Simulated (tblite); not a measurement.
## Saddle-point search of C$_{2}$H$_{10}$N$_{4}$W

C$_{2}$H$_{10}$N$_{4}$W (W(NMe)2(NH2)2), SMILES C[N]=[W]([NH2])([NH2])=[N]C, computed with GFN2-xTB saddle search (eigenvector following) and harmonic vibrations, gas phase (tblite 0.8.0).

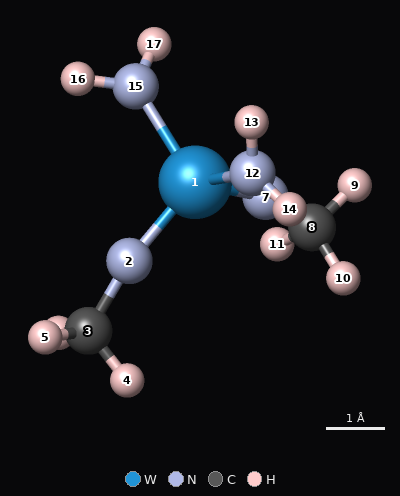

The structure as given in the input (ball-and-stick view, seen at a tilt; atoms are numbered from 1 in the order of the input). Sticks mark near contacts. Bond lengths as drawn: C–H 1.10 Å, C–N 1.42 Å, H–N 1.02 Å and N–W 1.79 to 2.03 Å.

## Input
```
{"job": {"xc": "GFN2-xTB", "basis": "xTB", "kind": "saddle"}, "charge": 0, "multiplicity": 1}
W     -0.585858     0.000670    -0.407683
N     -0.651693    -0.006443     1.383529
C     -0.352219    -0.019725     2.769863
H      0.344125     0.788926     3.033732
H     -1.260940     0.110815     3.374471
H      0.110744    -0.973510     3.061671
N      1.088109    -0.018142    -1.049056
C      2.498941    -0.004176    -1.195884
H      2.790559    -0.097662    -2.251852
H      2.921614     0.936406    -0.814977
H      2.964693    -0.833935    -0.643377
N     -1.445730     1.724599    -1.043684
H     -2.237089     1.692451    -1.694241
H     -1.173593     2.699385    -0.921664
N     -1.547949    -1.626945    -1.104243
H     -2.211368    -2.201473    -0.576547
H     -1.252344    -2.171243    -1.920059
```

The first line tells a small driver script what to run in tblite; the rest is the geometry in Å.

Launched with:
```bash
OMP_NUM_THREADS=1 python <driver script> task.json out
```

## Log
```
step      E/eV     max force
  0    -639.37996   0.0274
  1    -639.38236   0.0820
  2    -639.38165   0.0269
  3    -639.38257   0.0213
  4    -639.38287   0.0221
  5    -639.38245   0.1261
  6    -639.38306   0.0124
  7    -639.38322   0.0453
  8    -639.38316   0.0066
  9    -639.38330   0.0129
 10    -639.38342   0.0308
 11    -639.38338   0.0052
 12    -639.38347   0.0067
 13    -639.38356   0.0083
 14    -639.38365   0.0083
 15    -639.38374   0.0079
 16    -639.38389   0.0066
 17    -639.38407   0.0163
 18    -639.38423   0.0311
 19    -639.38446   0.0215
 20    -639.38472   0.0354
 21    -639.38507   0.0232
 22    -639.38529   0.0613
 23    -639.38528   0.0107
 24    -639.38550   0.0221
 25    -639.38571   0.0289
 26    -639.38599   0.0152
 27    -639.38623   0.0372
 28    -639.38613   0.0071
 29    -639.38631   0.0119
 30    -639.38648   0.0166
 31    -639.38666   0.0097
 32    -639.38687   0.0227
 33    -639.38699   0.0442
 34    -639.38710   0.0485
 35    -639.38731   0.0404
 36    -639.38757   0.0230
 37    -639.38748   0.0925
 38    -639.38774   0.0148
 39    -639.38788   0.0300
 40    -639.38802   0.0298
 41    -639.38822   0.0355
 42    -639.38836   0.0239
 43    -639.38849   0.0326
 44    -639.38856   0.0379
 45    -639.38740   0.1652
 46    -639.38873   0.0117
 47    -639.38881   0.0376
 48    -639.38879   0.0054
 49    -639.38885   0.0149
 50    -639.38891   0.0172
 51    -639.38900   0.0088
 52    -639.38905   0.0284
 53    -639.38904   0.0054
 54    -639.38909   0.0088
 55    -639.38913   0.0112
 56    -639.38918   0.0064
 57    -639.38923   0.0144
 58    -639.38928   0.0181
 59    -639.38932   0.0130
 60    -639.38926   0.0500
 61    -639.38936   0.0078
 62    -639.38939   0.0098
 63    -639.38942   0.0135
 64    -639.38944   0.0120
 65    -639.38947   0.0094
 66    -639.38949   0.0123
 67    -639.38950   0.0033
lowest wavenumbers (cm-1): -310.9 31.8 42.3 78.1 95.1 121.8
```

## Trajectory as extended XYZ (Å, eV, eV/Å), 6 of the 12 frames kept, from step=0 to step=67
```
17
Properties=species:S:1:pos:R:3:forces:R:3 step=0 energy=-639.37996
W    -0.5859    0.0007   -0.4077    0.0080   0.0250  -0.0080
N    -0.6517   -0.0064    1.3835   -0.0100  -0.0160  -0.0040
C    -0.3522   -0.0197    2.7699    0.0030  -0.0030  -0.0030
H     0.3441    0.7889    3.0337    0.0070   0.0110  -0.0230
H    -1.2609    0.1108    3.3745   -0.0010  -0.0030   0.0000
H     0.1107   -0.9735    3.0617    0.0040  -0.0060   0.0070
N     1.0881   -0.0181   -1.0491    0.0070   0.0040  -0.0040
C     2.4989   -0.0042   -1.1959    0.0030  -0.0020   0.0030
H     2.7906   -0.0977   -2.2519   -0.0020  -0.0040   0.0060
H     2.9216    0.9364   -0.8150   -0.0050  -0.0030   0.0030
H     2.9647   -0.8339   -0.6434   -0.0050  -0.0020   0.0050
N    -1.4457    1.7246   -1.0437    0.0090   0.0030   0.0090
H    -2.2371    1.6925   -1.6942   -0.0060   0.0020  -0.0130
H    -1.1736    2.6994   -0.9217   -0.0140   0.0140   0.0120
N    -1.5479   -1.6269   -1.1042    0.0160  -0.0150   0.0110
H    -2.2114   -2.2015   -0.5765   -0.0140   0.0040   0.0040
H    -1.2523   -2.1712   -1.9201   -0.0010  -0.0080  -0.0050
17
Properties=species:S:1:pos:R:3:forces:R:3 step=12 energy=-639.38347
W    -0.6024    0.0083   -0.4375    0.0000   0.0000   0.0000
N    -0.6656   -0.0208    1.3539    0.0000   0.0000   0.0000
C    -0.3160   -0.0275    2.7286    0.0000   0.0000   0.0010
H     0.4254    0.7548    2.9469   -0.0010  -0.0020   0.0000
H    -1.1937    0.1528    3.3655    0.0020   0.0000  -0.0010
H     0.1159   -0.9962    3.0199   -0.0010   0.0010   0.0000
N     1.0799   -0.0014   -1.0576    0.0010   0.0000   0.0000
C     2.4954   -0.0069   -1.1475    0.0030   0.0000   0.0000
H     2.8300   -0.2286   -2.1708   -0.0010  -0.0010   0.0060
H     2.9074    0.9726   -0.8665   -0.0020  -0.0050  -0.0040
H     2.9308   -0.7645   -0.4776   -0.0020   0.0060  -0.0020
N    -1.4649    1.7390   -1.0515    0.0000   0.0000   0.0000
H    -2.2922    1.7143   -1.6566    0.0000   0.0000   0.0000
H    -1.2325    2.7155   -0.8732    0.0000   0.0000   0.0000
N    -1.5482   -1.6305   -1.1333    0.0000   0.0000   0.0000
H    -2.2182   -2.1944   -0.6021    0.0000   0.0000   0.0000
H    -1.2512   -2.1865   -1.9406    0.0000   0.0000   0.0000
17
Properties=species:S:1:pos:R:3:forces:R:3 step=24 energy=-639.38550
W    -0.6029    0.0095   -0.4383    0.0000   0.0000   0.0000
N    -0.6634   -0.0400    1.3526    0.0000   0.0000   0.0010
C    -0.3139   -0.0561    2.7273    0.0020   0.0000   0.0050
H     0.5387    0.6118    2.9222   -0.0070  -0.0080  -0.0010
H    -1.1529    0.2739    3.3567    0.0080  -0.0020  -0.0040
H    -0.0331   -1.0693    3.0495   -0.0040   0.0090  -0.0020
N     1.0787    0.0151   -1.0608    0.0030   0.0000   0.0000
C     2.4944    0.0165   -1.1455    0.0120   0.0010   0.0000
H     2.8374   -0.4274   -2.0912   -0.0040   0.0070   0.0200
H     2.8869    1.0424   -1.0982   -0.0050  -0.0210  -0.0030
H     2.9408   -0.5587   -0.3182   -0.0060   0.0140  -0.0160
N    -1.4736    1.7425   -1.0332    0.0000   0.0000   0.0000
H    -2.2994    1.7205   -1.6406    0.0000   0.0000   0.0000
H    -1.2467    2.7181   -0.8432    0.0000   0.0000   0.0000
N    -1.5410   -1.6266   -1.1508    0.0000   0.0000   0.0000
H    -2.2081   -2.1988   -0.6247    0.0000   0.0000   0.0000
H    -1.2418   -2.1734   -1.9634    0.0000   0.0000   0.0000
17
Properties=species:S:1:pos:R:3:forces:R:3 step=42 energy=-639.38836
W    -0.6017    0.0069   -0.4369    0.0000   0.0000   0.0000
N    -0.6648   -0.0701    1.3530    0.0010   0.0000   0.0040
C    -0.3148   -0.0996    2.7272    0.0030  -0.0010   0.0120
H     0.7294    0.2192    2.8752   -0.0220  -0.0080   0.0000
H    -0.9611    0.5681    3.3154    0.0160  -0.0140  -0.0100
H    -0.4230   -1.1135    3.1385    0.0020   0.0230  -0.0060
N     1.0798    0.0422   -1.0590    0.0000   0.0000   0.0000
C     2.4950    0.0675   -1.1466    0.0010   0.0000   0.0000
H     2.8563   -0.6277   -1.9168    0.0000   0.0010   0.0010
H     2.8531    1.0716   -1.4128   -0.0010  -0.0020   0.0000
H     2.9567   -0.2171   -0.1877   -0.0010   0.0010  -0.0020
N    -1.4946    1.7368   -1.0067    0.0000   0.0000   0.0000
H    -2.3212    1.7126   -1.6127    0.0000   0.0000   0.0000
H    -1.2804    2.7124   -0.8027    0.0000   0.0000   0.0000
N    -1.5186   -1.6300   -1.1745    0.0000   0.0000   0.0000
H    -2.1781   -2.2191   -0.6577    0.0000   0.0000   0.0000
H    -1.2119   -2.1602   -1.9953    0.0000   0.0000   0.0000
17
Properties=species:S:1:pos:R:3:forces:R:3 step=54 energy=-639.38909
W    -0.6013    0.0029   -0.4363    0.0000   0.0000   0.0000
N    -0.6670   -0.0771    1.3536    0.0000   0.0000   0.0010
C    -0.3155   -0.1078    2.7272    0.0010   0.0000   0.0050
H     0.7704    0.0212    2.8607   -0.0080  -0.0020   0.0000
H    -0.8242    0.6926    3.2828    0.0050  -0.0060  -0.0040
H    -0.6035   -1.0639    3.1860    0.0020   0.0080  -0.0020
N     1.0804    0.0507   -1.0564    0.0000   0.0000   0.0000
C     2.4952    0.0881   -1.1470    0.0010   0.0000   0.0000
H     2.8620   -0.6180   -1.9046    0.0000   0.0020   0.0010
H     2.8431    1.0904   -1.4328    0.0000  -0.0020   0.0010
H     2.9615   -0.1736   -0.1838   -0.0010   0.0010  -0.0020
N    -1.5055    1.7278   -1.0031    0.0000   0.0000   0.0000
H    -2.3331    1.6987   -1.6077    0.0000   0.0000   0.0000
H    -1.2977    2.7046   -0.7982    0.0000   0.0000   0.0000
N    -1.5068   -1.6385   -1.1779    0.0000   0.0000   0.0000
H    -2.1620   -2.2339   -0.6628    0.0000   0.0000   0.0000
H    -1.1960   -2.1643   -1.9999    0.0000   0.0000   0.0000
17
Properties=species:S:1:pos:R:3:forces:R:3 step=67 energy=-639.38950
W    -0.6011   -0.0012   -0.4361    0.0000   0.0000   0.0000
N    -0.6675   -0.0845    1.3537    0.0000   0.0000   0.0000
C    -0.3153   -0.1186    2.7270    0.0000   0.0000   0.0000
H     0.7751   -0.2088    2.8547   -0.0010   0.0000   0.0000
H    -0.6436    0.7964    3.2393    0.0000  -0.0010   0.0000
H    -0.7885   -0.9701    3.2350    0.0000   0.0010   0.0000
N     1.0804    0.0604   -1.0553    0.0000   0.0000   0.0000
C     2.4947    0.1118   -1.1466    0.0020   0.0000   0.0000
H     2.8702   -0.6137   -1.8814   -0.0010   0.0020   0.0020
H     2.8309    1.1086   -1.4641   -0.0010  -0.0030   0.0010
H     2.9635   -0.1135   -0.1755   -0.0010   0.0010  -0.0030
N    -1.5182    1.7183   -0.9987    0.0000   0.0000   0.0000
H    -2.3465    1.6840   -1.6020    0.0000   0.0000   0.0000
H    -1.3168    2.6963   -0.7931    0.0000   0.0000   0.0000
N    -1.4940   -1.6474   -1.1822    0.0000   0.0000   0.0000
H    -2.1453   -2.2492   -0.6697    0.0000   0.0000   0.0000
H    -1.1779   -2.1690   -2.0051    0.0000   0.0000   0.0000
```

## Summary

- outcome: converged
- total energy: −639.3895 eV
- point group: Cs
- hardware: 1 CPU thread, shared host
- wall time: 22 s
- peak memory: 0.18 GiB

Hardware: one thread of Intel Xeon 6975P-C. The machine was shared with other jobs.
